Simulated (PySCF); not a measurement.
**C$_{4}$H$_{14}$N$_{2}$Si: density, localisation and related maps**

```xyz
21

C     2.8264    1.0652   -0.0983
C     1.3861    0.7975    0.3168
C     0.8488   -0.4841   -0.3123
N    -0.5139   -0.7430    0.1284
C    -0.9845   -2.0497   -0.2854
N    -1.3702    0.2789   -0.3250
Si   -2.6029    0.8720    0.7154
H     3.1865    1.9847    0.3558
H     2.9027    1.1634   -1.1794
H     3.4745    0.2498    0.2163
H     0.7496    1.6313    0.0179
H     1.3199    0.7019    1.4013
H     1.4626   -1.3317    0.0027
H     0.9035   -0.4097   -1.4149
H    -1.9973   -2.1869    0.0899
H    -0.3406   -2.8144    0.1449
H    -0.9940   -2.1677   -1.3820
H    -1.4880    0.2841   -1.3374
H    -3.1680    1.9928   -0.0369
H    -1.9299    1.2637    1.9486
H    -3.6802   -0.0813    1.0331
```

Geometry: GFN2-xTB.

The calculation used PBE0/pcSseg-1, SCF density, gas phase, non-relativistic in PySCF.

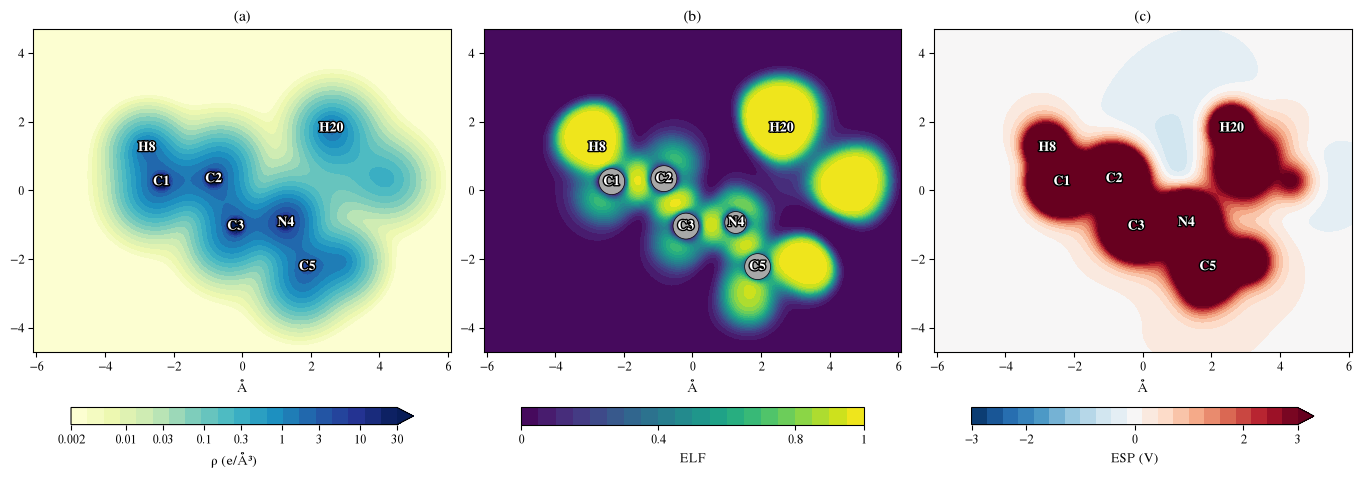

Figure 1. (a) total electron density; (b) electron localisation function; (c) molecular electrostatic potential on the plane of atoms C1, C2 and C3. Grey discs cover the atomic cores in the ELF map.

**What do the fields say about this system?**

- The plane passes through C, N and H nuclei.
- C–N (1.45 Å): ρ is about 2 e/Å³ halfway; the ELF peaks at about 0.95 between the atoms, as expected for a covalent bond.
- C–C (1.52 Å): ρ is about 1.6 e/Å³ halfway; the ELF peaks at about 0.95 between the atoms: a shared electron pair.
- C–H (1.09 Å): ρ at the midpoint is about 2 e/Å³; the ELF climbs to about 1 towards the hydrogen, as it does in any bond to H; an ordinary covalent bond to hydrogen.
- In this plane, outside the dense part of the molecule, the potential is most negative (−0.6 V) near C2.

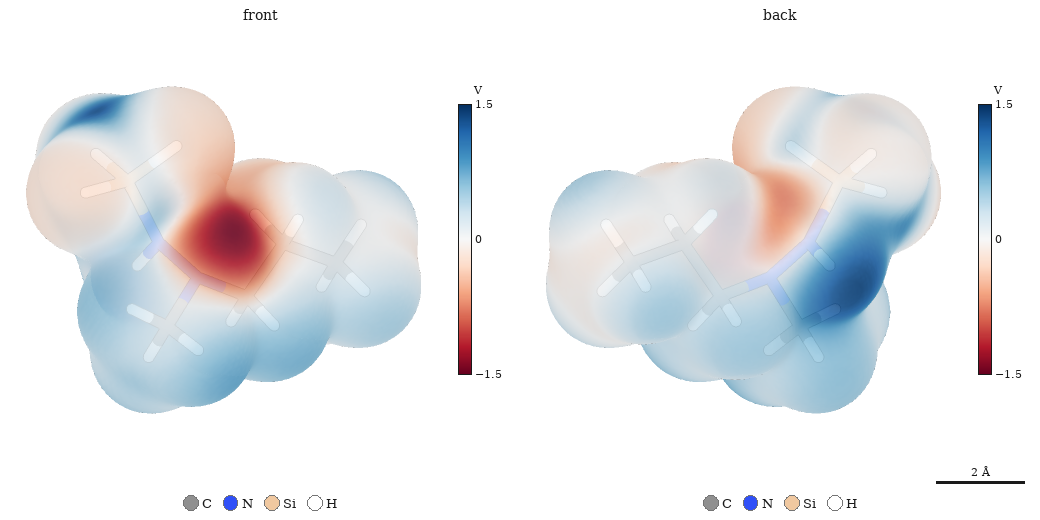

Figure 2. The electrostatic potential painted on the density surface at 0.002 e/bohr³, seen from the front and from behind; the colour scale runs from red (negative) to blue (positive).

**Where is the surface potential most negative and most positive?**

The most negative region (about −1.4 V) lies over N4, the most positive (about +1.3 V) over Si7 and H18. N4 is a likely acceptor of a hydrogen bond.

Run time: a run of the PBE0/pcSseg-1 NMR shielding calculation behind this (21 atoms in its input) took 61 s of wall time on one thread of Intel Xeon Platinum 8259CL, with a peak memory of 0.87 GiB. The host was shared with other jobs, which can slow a run.
